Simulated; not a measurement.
Run report: WH₅Cl, molecular dynamics (part 1 of 2)

WH₅Cl, computed with RKS B3LYP/def2-SVP.

It belongs to a series of runs on one base structure; here: dynamics from the last frame of an earlier run. Figures and captions count atoms from 1; the log counts them from 0 in places.

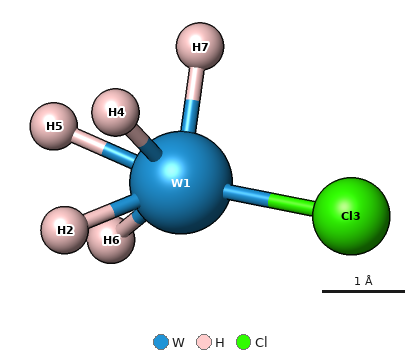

Fig. 1: The starting structure (ball-and-stick view, seen at a tilt; atoms are numbered from 1 in the order of the input). Sticks mark near contacts. Bond lengths as drawn: Cl–W 2.37 Å and H–W 1.62 to 1.75 Å.

## Input
```yaml
crystal:
  periodic: [false, false, false]
  atoms:
    - { symbol: W, position_ang: [0.50827, -0.033695, 0.004179] }
    - { symbol: H, position_ang: [-0.430312, 0.431694, 1.278998] }
    - { symbol: Cl, position_ang: [2.874124, 0.076566, -0.024557] }
    - { symbol: H, position_ang: [0.041429, 1.516063, 0.09482] }
    - { symbol: H, position_ang: [-1.165013, 0.453562, -0.090583] }
    - { symbol: H, position_ang: [-0.627503, -1.260677, 0.346702] }
    - { symbol: H, position_ang: [0.246633, 0.587399, -1.579134] }
basis:
  gaussian: { orbitals: def2-SVP }
hamiltonian:
  xc: b3lyp
md:
  timestep: 0.5
  n_steps: 100
  ensemble: nvt_nose_hoover
  temperature: 1000.0
  initial_velocities: maxwell_boltzmann
  seed: 889853
  nose_hoover: { tau: 20.0, chain_length: 5 }
  masses: [{ species: H, mass: 10.0 }]
```

Hardware: 1 thread of Arm Neoverse V1, 24 GiB of memory available, shared host.

Launched with:
```bash
dft run input.yaml --threads 1 --pin off --max-ram 2048MiB --backend cpu --events-out ev --progress --plain --runs-dir out
```

## Output
```
Engine: dft, aarch64-unknown-linux-gnu
Functional definition: B3LYP
  parameter a0 = 0.2
  parameter ax = 0.72
  parameter ac = 0.81
  exchange = (1 - a0 - ax)*slater_x + ax*b88_x + a0*exact_x
  correlation = (1 - ac)*vwn_rpa_c + ac*lyp_c
803 factors; integrals over basis functions are off by at most 3.3e-4 eV
mean field evaluation 1: about -14423.1539 eV, gradient 2.7e1 eV
mean field evaluation 2: about -14420.1843 eV, gradient 4.5e1 eV
mean field evaluation 4: about -14424.9984 eV, gradient 2.3e0 eV
mean field evaluation 8: about -14425.0417 eV, gradient 8.4e-2 eV
mean field evaluation 16: about -14425.0417 eV, gradient 6.9e-5 eV
mean field -14425.04169079 eV, -530.1105044920 hartree, gradient 6.9e-5 eV, S^2 0.000000; 0 other end points of the search recorded, 0 dependent functions left out
the calculation of the forces begins
reference -14425.04196546 eV, -530.1105145859 hartree; 18, 18 occupied and 57, 57 virtual orbitals, 803 factors
md step     0: t =     0.00 fs  T =  1000.0 K  F+E_penalty+E_count = -14425.04169079 eV  E_kin = 0.646300 eV  conserved = -14424.39539079 eV  (28 SCF iters)
these checks for a lower state are left out or cut short: starts, cluster_reference, orbital_swaps, neighbouring_geometries, increment
803 factors; integrals over basis functions are off by at most 3.3e-4 eV
mean field -14425.03976570 eV, -530.1104337464 hartree, gradient 1.4e-5 eV, S^2 0.000000; 0 other end points of the search recorded, 0 dependent functions left out
the calculation of the forces begins
reference -14425.04004034 eV, -530.1104438393 hartree; 18, 18 occupied and 57, 57 virtual orbitals, 803 factors
md step     1: t =     0.50 fs  T =   997.0 K  F+E_penalty+E_count = -14425.03976570 eV  E_kin = 0.644380 eV  conserved = -14424.39538615 eV  (33 SCF iters)
[... from here on the SCF iterations and repeated set-up lines of each step are left out, up to the last step ...]
md step     2: t =     1.00 fs  T =   992.0 K  F+E_penalty+E_count = -14425.03651584 eV  E_kin = 0.641139 eV  conserved = -14424.39538011 eV  (34 SCF iters)
md step     3: t =     1.50 fs  T =   985.1 K  F+E_penalty+E_count = -14425.03203910 eV  E_kin = 0.636679 eV  conserved = -14424.39537283 eV  (33 SCF iters)
md step     4: t =     2.00 fs  T =   976.5 K  F+E_penalty+E_count = -14425.02645246 eV  E_kin = 0.631122 eV  conserved = -14424.39536446 eV  (34 SCF iters)
md step     5: t =     2.50 fs  T =   966.4 K  F+E_penalty+E_count = -14425.01988953 eV  E_kin = 0.624608 eV  conserved = -14424.39535520 eV  (34 SCF iters)
md step     6: t =     3.00 fs  T =   955.1 K  F+E_penalty+E_count = -14425.01249738 eV  E_kin = 0.617292 eV  conserved = -14424.39534505 eV  (34 SCF iters)
md step     7: t =     3.50 fs  T =   942.8 K  F+E_penalty+E_count = -14425.00443381 eV  E_kin = 0.609338 eV  conserved = -14424.39533469 eV  (33 SCF iters)
md step     8: t =     4.00 fs  T =   929.8 K  F+E_penalty+E_count = -14424.99586226 eV  E_kin = 0.600919 eV  conserved = -14424.39532410 eV  (34 SCF iters)
md step     9: t =     4.50 fs  T =   916.3 K  F+E_penalty+E_count = -14424.98694859 eV  E_kin = 0.592210 eV  conserved = -14424.39531368 eV  (33 SCF iters)
md step    10: t =     5.00 fs  T =   902.6 K  F+E_penalty+E_count = -14424.97785625 eV  E_kin = 0.583381 eV  conserved = -14424.39530362 eV  (35 SCF iters)
md step    11: t =     5.50 fs  T =   889.1 K  F+E_penalty+E_count = -14424.96874214 eV  E_kin = 0.574598 eV  conserved = -14424.39529424 eV  (36 SCF iters)
md step    12: t =     6.00 fs  T =   875.8 K  F+E_penalty+E_count = -14424.95975237 eV  E_kin = 0.566015 eV  conserved = -14424.39528576 eV  (35 SCF iters)
md step    13: t =     6.50 fs  T =   863.0 K  F+E_penalty+E_count = -14424.95101837 eV  E_kin = 0.557772 eV  conserved = -14424.39527835 eV  (36 SCF iters)
md step    14: t =     7.00 fs  T =   851.0 K  F+E_penalty+E_count = -14424.94265375 eV  E_kin = 0.549988 eV  conserved = -14424.39527231 eV  (36 SCF iters)
md step    15: t =     7.50 fs  T =   839.8 K  F+E_penalty+E_count = -14424.93475126 eV  E_kin = 0.542766 eV  conserved = -14424.39526772 eV  (36 SCF iters)
md step    16: t =     8.00 fs  T =   829.6 K  F+E_penalty+E_count = -14424.92738100 eV  E_kin = 0.536180 eV  conserved = -14424.39526463 eV  (30 SCF iters)
md step    17: t =     8.50 fs  T =   820.5 K  F+E_penalty+E_count = -14424.92058920 eV  E_kin = 0.530285 eV  conserved = -14424.39526296 eV  (35 SCF iters)
md step    18: t =     9.00 fs  T =   812.5 K  F+E_penalty+E_count = -14424.91439827 eV  E_kin = 0.525108 eV  conserved = -14424.39526297 eV  (35 SCF iters)
md step    19: t =     9.50 fs  T =   805.6 K  F+E_penalty+E_count = -14424.90880650 eV  E_kin = 0.520656 eV  conserved = -14424.39526430 eV  (36 SCF iters)
md step    20: t =    10.00 fs  T =   799.8 K  F+E_penalty+E_count = -14424.90379010 eV  E_kin = 0.516910 eV  conserved = -14424.39526691 eV  (35 SCF iters)
md step    21: t =    10.50 fs  T =   795.0 K  F+E_penalty+E_count = -14424.89930484 eV  E_kin = 0.513833 eV  conserved = -14424.39527061 eV  (36 SCF iters)
md step    22: t =    11.00 fs  T =   791.2 K  F+E_penalty+E_count = -14424.89528856 eV  E_kin = 0.511368 eV  conserved = -14424.39527522 eV  (35 SCF iters)
md step    23: t =    11.50 fs  T =   788.3 K  F+E_penalty+E_count = -14424.89166419 eV  E_kin = 0.509446 eV  conserved = -14424.39528052 eV  (36 SCF iters)
md step    24: t =    12.00 fs  T =   786.0 K  F+E_penalty+E_count = -14424.88834296 eV  E_kin = 0.507984 eV  conserved = -14424.39528627 eV  (36 SCF iters)
md step    25: t =    12.50 fs  T =   784.3 K  F+E_penalty+E_count = -14424.88522776 eV  E_kin = 0.506891 eV  conserved = -14424.39529227 eV  (36 SCF iters)
md step    26: t =    13.00 fs  T =   783.0 K  F+E_penalty+E_count = -14424.88221654 eV  E_kin = 0.506072 eV  conserved = -14424.39529828 eV  (36 SCF iters)
md step    27: t =    13.50 fs  T =   782.0 K  F+E_penalty+E_count = -14424.87920545 eV  E_kin = 0.505428 eV  conserved = -14424.39530413 eV  (35 SCF iters)
md step    28: t =    14.00 fs  T =   781.2 K  F+E_penalty+E_count = -14424.87609191 eV  E_kin = 0.504865 eV  conserved = -14424.39530963 eV  (36 SCF iters)
md step    29: t =    14.50 fs  T =   780.3 K  F+E_penalty+E_count = -14424.87277717 eV  E_kin = 0.504289 eV  conserved = -14424.39531466 eV  (35 SCF iters)
md step    30: t =    15.00 fs  T =   779.2 K  F+E_penalty+E_count = -14424.86916851 eV  E_kin = 0.503614 eV  conserved = -14424.39531907 eV  (35 SCF iters)
md step    31: t =    15.50 fs  T =   777.9 K  F+E_penalty+E_count = -14424.86518116 eV  E_kin = 0.502762 eV  conserved = -14424.39532278 eV  (36 SCF iters)
md step    32: t =    16.00 fs  T =   776.2 K  F+E_penalty+E_count = -14424.86073948 eV  E_kin = 0.501662 eV  conserved = -14424.39532576 eV  (36 SCF iters)
md step    33: t =    16.50 fs  T =   774.0 K  F+E_penalty+E_count = -14424.85577792 eV  E_kin = 0.500257 eV  conserved = -14424.39532797 eV  (31 SCF iters)
md step    34: t =    17.00 fs  T =   771.3 K  F+E_penalty+E_count = -14424.85024144 eV  E_kin = 0.498497 eV  conserved = -14424.39532939 eV  (36 SCF iters)
md step    35: t =    17.50 fs  T =   768.0 K  F+E_penalty+E_count = -14424.84408559 eV  E_kin = 0.496343 eV  conserved = -14424.39533009 eV  (36 SCF iters)
md step    36: t =    18.00 fs  T =   764.0 K  F+E_penalty+E_count = -14424.83727620 eV  E_kin = 0.493769 eV  conserved = -14424.39533009 eV  (36 SCF iters)
md step    37: t =    18.50 fs  T =   759.3 K  F+E_penalty+E_count = -14424.82978889 eV  E_kin = 0.490757 eV  conserved = -14424.39532943 eV  (37 SCF iters)
md step    38: t =    19.00 fs  T =   754.0 K  F+E_penalty+E_count = -14424.82160822 eV  E_kin = 0.487298 eV  conserved = -14424.39532818 eV  (37 SCF iters)
md step    39: t =    19.50 fs  T =   747.9 K  F+E_penalty+E_count = -14424.81272690 eV  E_kin = 0.483392 eV  conserved = -14424.39532641 eV  (38 SCF iters)
md step    40: t =    20.00 fs  T =   741.2 K  F+E_penalty+E_count = -14424.80314472 eV  E_kin = 0.479046 eV  conserved = -14424.39532428 eV  (38 SCF iters)
md step    41: t =    20.50 fs  T =   733.8 K  F+E_penalty+E_count = -14424.79286727 eV  E_kin = 0.474272 eV  conserved = -14424.39532169 eV  (39 SCF iters)
md step    42: t =    21.00 fs  T =   725.8 K  F+E_penalty+E_count = -14424.78190535 eV  E_kin = 0.469089 eV  conserved = -14424.39531877 eV  (39 SCF iters)
md step    43: t =    21.50 fs  T =   717.2 K  F+E_penalty+E_count = -14424.77027369 eV  E_kin = 0.463520 eV  conserved = -14424.39531561 eV  (39 SCF iters)
md step    44: t =    22.00 fs  T =   708.0 K  F+E_penalty+E_count = -14424.75799007 eV  E_kin = 0.457589 eV  conserved = -14424.39531224 eV  (39 SCF iters)
md step    45: t =    22.50 fs  T =   698.3 K  F+E_penalty+E_count = -14424.74507454 eV  E_kin = 0.451323 eV  conserved = -14424.39530872 eV  (39 SCF iters)
md step    46: t =    23.00 fs  T =   688.2 K  F+E_penalty+E_count = -14424.73154881 eV  E_kin = 0.444751 eV  conserved = -14424.39530505 eV  (39 SCF iters)
md step    47: t =    23.50 fs  T =   677.6 K  F+E_penalty+E_count = -14424.71743574 eV  E_kin = 0.437904 eV  conserved = -14424.39530134 eV  (38 SCF iters)
md step    48: t =    24.00 fs  T =   666.6 K  F+E_penalty+E_count = -14424.70275881 eV  E_kin = 0.430809 eV  conserved = -14424.39529744 eV  (38 SCF iters)
md step    49: t =    24.50 fs  T =   655.3 K  F+E_penalty+E_count = -14424.68754220 eV  E_kin = 0.423496 eV  conserved = -14424.39529340 eV  (39 SCF iters)
md step    50: t =    25.00 fs  T =   643.7 K  F+E_penalty+E_count = -14424.67181068 eV  E_kin = 0.415994 eV  conserved = -14424.39528921 eV  (32 SCF iters)
md step    51: t =    25.50 fs  T =   631.8 K  F+E_penalty+E_count = -14424.65558972 eV  E_kin = 0.408330 eV  conserved = -14424.39528488 eV  (38 SCF iters)
md step    52: t =    26.00 fs  T =   619.7 K  F+E_penalty+E_count = -14424.63890579 eV  E_kin = 0.400531 eV  conserved = -14424.39528043 eV  (38 SCF iters)
md step    53: t =    26.50 fs  T =   607.5 K  F+E_penalty+E_count = -14424.62178665 eV  E_kin = 0.392623 eV  conserved = -14424.39527577 eV  (38 SCF iters)
md step    54: t =    27.00 fs  T =   595.1 K  F+E_penalty+E_count = -14424.60426207 eV  E_kin = 0.384630 eV  conserved = -14424.39527086 eV  (38 SCF iters)
md step    55: t =    27.50 fs  T =   582.7 K  F+E_penalty+E_count = -14424.58636441 eV  E_kin = 0.376578 eV  conserved = -14424.39526566 eV  (38 SCF iters)
md step    56: t =    28.00 fs  T =   570.2 K  F+E_penalty+E_count = -14424.56812936 eV  E_kin = 0.368490 eV  conserved = -14424.39526013 eV  (38 SCF iters)
md step    57: t =    28.50 fs  T =   557.6 K  F+E_penalty+E_count = -14424.54959676 eV  E_kin = 0.360392 eV  conserved = -14424.39525426 eV  (38 SCF iters)
md step    58: t =    29.00 fs  T =   545.1 K  F+E_penalty+E_count = -14424.53081132 eV  E_kin = 0.352308 eV  conserved = -14424.39524796 eV  (38 SCF iters)
md step    59: t =    29.50 fs  T =   532.7 K  F+E_penalty+E_count = -14424.51182373 eV  E_kin = 0.344264 eV  conserved = -14424.39524121 eV  (38 SCF iters)
md step    60: t =    30.00 fs  T =   520.3 K  F+E_penalty+E_count = -14424.49269134 eV  E_kin = 0.336288 eV  conserved = -14424.39523401 eV  (39 SCF iters)
md step    61: t =    30.50 fs  T =   508.1 K  F+E_penalty+E_count = -14424.47347890 eV  E_kin = 0.328412 eV  conserved = -14424.39522620 eV  (38 SCF iters)
md step    62: t =    31.00 fs  T =   496.2 K  F+E_penalty+E_count = -14424.45425977 eV  E_kin = 0.320669 eV  conserved = -14424.39521798 eV  (38 SCF iters)
md step    63: t =    31.50 fs  T =   484.4 K  F+E_penalty+E_count = -14424.43511605 eV  E_kin = 0.313100 eV  conserved = -14424.39520942 eV  (38 SCF iters)
md step    64: t =    32.00 fs  T =   473.1 K  F+E_penalty+E_count = -14424.41613906 eV  E_kin = 0.305748 eV  conserved = -14424.39520044 eV  (39 SCF iters)
md step    65: t =    32.50 fs  T =   462.1 K  F+E_penalty+E_count = -14424.39742977 eV  E_kin = 0.298666 eV  conserved = -14424.39519112 eV  (38 SCF iters)
md step    66: t =    33.00 fs  T =   451.7 K  F+E_penalty+E_count = -14424.37909856 eV  E_kin = 0.291914 eV  conserved = -14424.39518144 eV  (38 SCF iters)
md step    67: t =    33.50 fs  T =   441.8 K  F+E_penalty+E_count = -14424.36126514 eV  E_kin = 0.285560 eV  conserved = -14424.39517166 eV  (31 SCF iters)
md step    68: t =    34.00 fs  T =   432.7 K  F+E_penalty+E_count = -14424.34405722 eV  E_kin = 0.279685 eV  conserved = -14424.39516181 eV  (38 SCF iters)
md step    69: t =    34.50 fs  T =   424.5 K  F+E_penalty+E_count = -14424.32760957 eV  E_kin = 0.274376 eV  conserved = -14424.39515203 eV  (39 SCF iters)
md step    70: t =    35.00 fs  T =   417.3 K  F+E_penalty+E_count = -14424.31206215 eV  E_kin = 0.269733 eV  conserved = -14424.39514246 eV  (39 SCF iters)
md step    71: t =    35.50 fs  T =   411.4 K  F+E_penalty+E_count = -14424.29755782 eV  E_kin = 0.265864 eV  conserved = -14424.39513327 eV  (38 SCF iters)
md step    72: t =    36.00 fs  T =   406.8 K  F+E_penalty+E_count = -14424.28423955 eV  E_kin = 0.262884 eV  conserved = -14424.39512462 eV  (39 SCF iters)
md step    73: t =    36.50 fs  T =   403.7 K  F+E_penalty+E_count = -14424.27224720 eV  E_kin = 0.260913 eV  conserved = -14424.39511671 eV  (39 SCF iters)
md step    74: t =    37.00 fs  T =   402.4 K  F+E_penalty+E_count = -14424.26171389 eV  E_kin = 0.260072 eV  conserved = -14424.39510971 eV  (38 SCF iters)
md step    75: t =    37.50 fs  T =   403.0 K  F+E_penalty+E_count = -14424.25276214 eV  E_kin = 0.260479 eV  conserved = -14424.39510379 eV  (39 SCF iters)
md step    76: t =    38.00 fs  T =   405.8 K  F+E_penalty+E_count = -14424.24549990 eV  E_kin = 0.262244 eV  conserved = -14424.39509913 eV  (38 SCF iters)
md step    77: t =    38.50 fs  T =   410.7 K  F+E_penalty+E_count = -14424.24001662 eV  E_kin = 0.265466 eV  conserved = -14424.39509587 eV  (38 SCF iters)
md step    78: t =    39.00 fs  T =   418.1 K  F+E_penalty+E_count = -14424.23637958 eV  E_kin = 0.270224 eV  conserved = -14424.39509415 eV  (38 SCF iters)
md step    79: t =    39.50 fs  T =   427.9 K  F+E_penalty+E_count = -14424.23463064 eV  E_kin = 0.276578 eV  conserved = -14424.39509407 eV  (39 SCF iters)
md step    80: t =    40.00 fs  T =   440.3 K  F+E_penalty+E_count = -14424.23478350 eV  E_kin = 0.284562 eV  conserved = -14424.39509571 eV  (38 SCF iters)
md step    81: t =    40.50 fs  T =   455.2 K  F+E_penalty+E_count = -14424.23682168 eV  E_kin = 0.294182 eV  conserved = -14424.39509910 eV  (38 SCF iters)
md step    82: t =    41.00 fs  T =   472.6 K  F+E_penalty+E_count = -14424.24069735 eV  E_kin = 0.305411 eV  conserved = -14424.39510424 eV  (38 SCF iters)
md step    83: t =    41.50 fs  T =   492.3 K  F+E_penalty+E_count = -14424.24633083 eV  E_kin = 0.318194 eV  conserved = -14424.39511111 eV  (39 SCF iters)
md step    84: t =    42.00 fs  T =   514.4 K  F+E_penalty+E_count = -14424.25361101 eV  E_kin = 0.332443 eV  conserved = -14424.39511963 eV  (32 SCF iters)
md step    85: t =    42.50 fs  T =   538.5 K  F+E_penalty+E_count = -14424.26239667 eV  E_kin = 0.348040 eV  conserved = -14424.39512975 eV  (38 SCF iters)
md step    86: t =    43.00 fs  T =   564.5 K  F+E_penalty+E_count = -14424.27251805 eV  E_kin = 0.364840 eV  conserved = -14424.39514120 eV  (38 SCF iters)
md step    87: t =    43.50 fs  T =   592.1 K  F+E_penalty+E_count = -14424.28377990 eV  E_kin = 0.382667 eV  conserved = -14424.39515387 eV  (39 SCF iters)
md step    88: t =    44.00 fs  T =   621.0 K  F+E_penalty+E_count = -14424.29596443 eV  E_kin = 0.401326 eV  conserved = -14424.39516760 eV  (38 SCF iters)
md step    89: t =    44.50 fs  T =   650.8 K  F+E_penalty+E_count = -14424.30883482 eV  E_kin = 0.420598 eV  conserved = -14424.39518204 eV  (39 SCF iters)
md step    90: t =    45.00 fs  T =   681.2 K  F+E_penalty+E_count = -14424.32213966 eV  E_kin = 0.440249 eV  conserved = -14424.39519699 eV  (39 SCF iters)
```

The B3LYP/def2-SVP dynamics run behind this (7 atoms in its input) took 5.9 min of wall time on one thread of Arm Neoverse V1. The machine was shared, and the program was a development build.
